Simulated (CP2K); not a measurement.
**BNH3F3 (SMILES [NH3+][B-](F)(F)F): PBE/cc-pVDZ**

What is the vertical singlet–triplet gap of BNH3F3 at PBE/cc-pVDZ? 

The results are computed with CP2K 2026.2.

5 further runs of the same task are left out: 3 that didn't finish, 2 set aside as unsound or not needed.

## (1) The molecule

The species is BNH3F3 (8 atoms), meant as a singlet with charge 0. As SMILES, `[NH3+][B-](F)(F)F`. Geometry: relaxed at PBE0-D4/def2-TZVP.

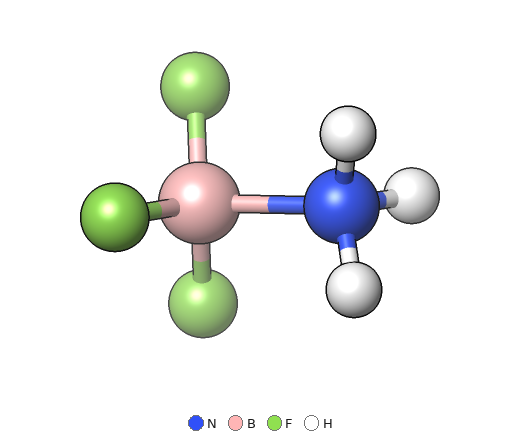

The structure, seen from a chosen angle (nitrogen blue, boron pink, fluorine green, hydrogen white).

## (2) The energy at PBE/cc-pVDZ

Input file qs.inp:

```
&global
  project_name qs
  run_type ENERGY
  print_level MEDIUM
&end global

&force_eval
  method QS
  &dft
    basis_set_file_name ./cc_pvdz.basis
    potential_file_name POTENTIAL
    charge 0
    multiplicity 1
    ! Quickstep
    &qs
      method GAPW
      eps_default 1.0E-10
    &end qs
    ! real-space grids
    &mgrid
      cutoff 280
      rel_cutoff 50
      ngrids 4
    &end mgrid
    ! cluster boundary conditions
    &poisson
      periodic NONE
      poisson_solver MULTIPOLE
    &end poisson
    &scf
      scf_guess ATOMIC
      eps_scf 1.0E-07
      max_scf 100
      added_mos 5
      &diagonalization
        algorithm STANDARD
      &end diagonalization
      &mixing
        method DIRECT_P_MIXING
        alpha 0.4
      &end mixing
    &end scf
    ! exchange and correlation
    &xc
      &xc_functional
        &gga_x_pbe
        &end gga_x_pbe
        &gga_c_pbe
        &end gga_c_pbe
      &end xc_functional
    &end xc
    ! extra output
    &print
      &moments
        periodic F
        reference COM
        max_moment 1
      &end moments
      &mo ON
        energies T
        occupation_numbers T
        ndigits 6
        &each
          qs_scf 0
        &end each
        add_last NUMERIC
      &end mo
      &lowdin ON
      &end lowdin
      &hirshfeld OFF
      &end hirshfeld
    &end print
  &end dft
  &subsys
    &cell
      abc [angstrom] 9.8 9.3 10.2
      periodic NONE
    &end cell
    &coord
      UNIT bohr
      N     -0.9482646    -0.0990216     1.2201962
      B      1.0043894     0.0731324    -1.2625260
      F      2.8744624    -1.6259204    -0.7145054
      F     -0.4750771    -0.5897835    -3.2765961
      F      1.7831456     2.5384691    -1.2838799
      H     -2.4194164     1.1098362     0.9864370
      H     -0.0119053     0.3677407     2.8283531
      H     -1.6332903    -1.8823562     1.3970745
    &end coord
    &topology
      &center_coordinates
      &end center_coordinates
    &end topology
    &kind N
      basis_set cc-pVDZ
      potential ALL
      lebedev_grid 194
      radial_grid 100
    &end kind
    &kind B
      basis_set cc-pVDZ
      potential ALL
      lebedev_grid 194
      radial_grid 100
    &end kind
    &kind F
      basis_set cc-pVDZ
      potential ALL
      lebedev_grid 194
      radial_grid 100
    &end kind
    &kind H
      basis_set cc-pVDZ
      potential ALL
      lebedev_grid 194
      radial_grid 100
    &end kind
  &end subsys
&end force_eval
```

Launch:

```bash
OMP_NUM_THREADS=1 cp2k.psmp -i qs.inp -o qs.out
```

Standard output:

```text
CP2K| version string:                                       CP2K version 2026.2
[...]
 GLOBAL| Method name                                                        CP2K
[...]
 GLOBAL| Run type                                                         ENERGY
[...]
 DFT| Spin restricted Kohn-Sham (RKS) calculation                            RKS
 DFT| Multiplicity                                                             1
[...]
 DFT| Charge                                                                   0
[...]
 FUNCTIONAL| GGA_X_PBE:
[...]
 FUNCTIONAL| GGA_C_PBE:
[...]
 QS| Method:                                                                GAPW
[...]
 QS| Density cutoff [a.u.]:                                                140.0
[...]
 QS| Relative density cutoff [a.u.]:                                        25.0
[...]
                             - Atoms:                                          8
[...]
                             - Spherical basis functions:                     85
[...]
 Number of electrons:                                                         42
[...]
     1 P_Mix/Diag. 0.40E+00    0.7     0.97895283      -381.2622235995 -3.81E+02
[...]
    15 DIIS/Diag.  0.18E-07    0.7     0.00000001      -380.7626703816 -2.27E-13
  *** SCF run converged in    15 steps ***
[...]
  Overlap energy of the core charge distribution:               0.00000591850855
  Self energy of the core charge distribution:               -381.97350548299426
  Core Hamiltonian energy:                                    -26.02513156158939
  Hartree energy:                                              84.32012053832808
  Exchange-correlation energy:                                -15.44159265142320
[...]
                     Mulliken Population Analysis
 #  Atom  Element  Kind  Atomic population                           Net charge
       1     N        1          6.911023                              0.088977
       2     B        2          4.985310                              0.014690
       3     F        3          9.161759                             -0.161759
       4     F        3          9.161976                             -0.161976
       5     F        3          9.161483                             -0.161483
       6     H        4          0.872809                              0.127191
       7     H        4          0.872586                              0.127414
       8     H        4          0.873054                              0.126946
 # Total charge                             42.000000                 -0.000000
[...]
  Dipole moment [Debye]
    X= -0.3766460E+01 Y= -0.3337348E+00 Z=  0.4785035E+01  Total=      6.0987012
 ENERGY| Total FORCE_EVAL ( QS ) energy [hartree]           -380.762670381614726
[...]
```

Run time: 12 s. Hardware: 1 thread of Arm Neoverse V2, shared host; peak memory 0.53 GiB.

## (3) The triplet, same level

Input file calc.inp:

```
&GLOBAL
  PROJECT_NAME calc
  RUN_TYPE ENERGY
  PRINT_LEVEL MEDIUM
&END GLOBAL

&FORCE_EVAL
  METHOD QS
  &DFT
    BASIS_SET_FILE_NAME ./cc_pvdz.basis
    POTENTIAL_FILE_NAME POTENTIAL
    CHARGE 0
    MULTIPLICITY 3
    SPIN_POLARIZED T
    &QS
      METHOD GAPW
      EPS_DEFAULT 1.0E-10
    &END QS
    &MGRID
      CUTOFF 280
      REL_CUTOFF 50
      NGRIDS 4
    &END MGRID
    &POISSON
      PERIODIC NONE
      POISSON_SOLVER MULTIPOLE
    &END POISSON
    &SCF
      SCF_GUESS ATOMIC
      EPS_SCF 1.0E-06
      MAX_SCF 40
      &OT ON
        MINIMIZER CG
        PRECONDITIONER FULL_SINGLE_INVERSE
        LINESEARCH 3PNT
      &END OT
      &OUTER_SCF
        EPS_SCF 1.0E-06
        MAX_SCF 10
      &END OUTER_SCF
    &END SCF
    &XC
      &XC_FUNCTIONAL
        &GGA_X_PBE
        &END GGA_X_PBE
        &GGA_C_PBE
        &END GGA_C_PBE
      &END XC_FUNCTIONAL
    &END XC
    &PRINT
      &MOMENTS
        PERIODIC F
        REFERENCE COM
        MAX_MOMENT 1
      &END MOMENTS
      &MO_CUBES
        NLUMO 3
        NHOMO -1
        WRITE_CUBE F
      &END MO_CUBES
      &LOWDIN ON
      &END LOWDIN
      &HIRSHFELD OFF
      &END HIRSHFELD
    &END PRINT
  &END DFT
  &SUBSYS
    &CELL
      ABC [angstrom] 9.8 9.3 10.2
      PERIODIC NONE
    &END CELL
    &COORD
      N     -0.501800    -0.052400     0.645700
      B      0.531500     0.038700    -0.668100
      F      1.521100    -0.860400    -0.378100
      F     -0.251400    -0.312100    -1.733900
      F      0.943600     1.343300    -0.679400
      H     -1.280300     0.587300     0.522000
      H     -0.006300     0.194600     1.496700
      H     -0.864300    -0.996100     0.739300
    &END COORD
    &TOPOLOGY
      &CENTER_COORDINATES
      &END CENTER_COORDINATES
    &END TOPOLOGY
    &KIND N
      BASIS_SET cc-pVDZ
      POTENTIAL ALL
      LEBEDEV_GRID 194
      RADIAL_GRID 100
    &END KIND
    &KIND B
      BASIS_SET cc-pVDZ
      POTENTIAL ALL
      LEBEDEV_GRID 194
      RADIAL_GRID 100
    &END KIND
    &KIND F
      BASIS_SET cc-pVDZ
      POTENTIAL ALL
      LEBEDEV_GRID 194
      RADIAL_GRID 100
    &END KIND
    &KIND H
      BASIS_SET cc-pVDZ
      POTENTIAL ALL
      LEBEDEV_GRID 194
      RADIAL_GRID 100
    &END KIND
  &END SUBSYS
&END FORCE_EVAL
```

Launch:

```bash
OMP_NUM_THREADS=1 cp2k.psmp calc.inp > calc.out
```

Standard output, cut to the lines that bear on the results:

```text
CP2K| version string:                                       CP2K version 2026.2
[...]
 GLOBAL| Method name                                                        CP2K
[...]
 GLOBAL| Run type                                                         ENERGY
[...]
 DFT| Spin unrestricted (spin-polarized) Kohn-Sham calculation               UKS
 DFT| Multiplicity                                                             3
[...]
 DFT| Charge                                                                   0
[...]
 FUNCTIONAL| GGA_X_PBE:
[...]
 FUNCTIONAL| GGA_C_PBE:
[...]
 QS| Method:                                                                GAPW
[...]
 QS| Density cutoff [a.u.]:                                                140.0
[...]
 QS| Relative density cutoff [a.u.]:                                        25.0
[...]
                             - Atoms:                                          8
[...]
                             - Spherical basis functions:                     85
[...]
 Number of electrons:                                                         22
[...]
     1 OT CG       0.64E-01    1.3     0.28549653      -367.0544050029 -3.67E+02
[...]
    31 OT CG       0.79E-02    1.3     0.00000089      -380.4571151205 -2.21E-11
  *** SCF run converged in    31 steps ***
[...]
  Overlap energy of the core charge distribution:               0.00000591850808
  Self energy of the core charge distribution:               -381.97350548299426
  Core Hamiltonian energy:                                    -26.20252706174121
  Hartree energy:                                              84.71107890655536
  Exchange-correlation energy:                                -15.27658623983510
[...]
                     Mulliken Population Analysis
 #  Atom  Element  Kind  Atomic population (alpha,beta) Net charge  Spin moment
       1     N        1         3.421489     3.107053     0.471458     0.314436
       2     B        2         2.430245     2.451759     0.117997    -0.021514
       3     F        3         4.603944     4.420802    -0.024746     0.183143
       4     F        3         4.604009     4.420759    -0.024768     0.183250
       5     F        3         4.604007     4.420685    -0.024692     0.183323
[...]
  Dipole moment [Debye]
    X=  0.1691094E+00 Y=  0.1593897E-01 Z= -0.2190029E+00  Total=      0.2771540
[...]
 HOMO - LUMO gap [eV] :    0.191830
 ENERGY| Total FORCE_EVAL ( QS ) energy [hartree]           -380.457115120472054
[...]
```

It took 16 min on 1 thread of Arm Neoverse V2, shared host; peak memory 0.64 GiB.

## (4) What came out

Level: PBE/cc-pVDZ.

| quantity | value |
| --- | --- |
| singlet: total energy | -380.76267 Eh |
| singlet: dipole moment | 6.10 D |
| singlet: HOMO energy | -7.43 eV |
| singlet: LUMO energy | -0.39 eV |
| singlet: HOMO–LUMO gap | 7.05 eV |
| triplet: total energy | -380.45712 Eh |
| triplet: dipole moment | 0.28 D |
| triplet: HOMO energy (highest over α and β) | -0.87 eV |
| triplet: ⟨S²⟩ | 2.002 |
| vertical energy of the triplet above the singlet | 8.315 eV |

**Reading.** At this shape the triplet lies 8.31 eV (802 kJ/mol) above the singlet.
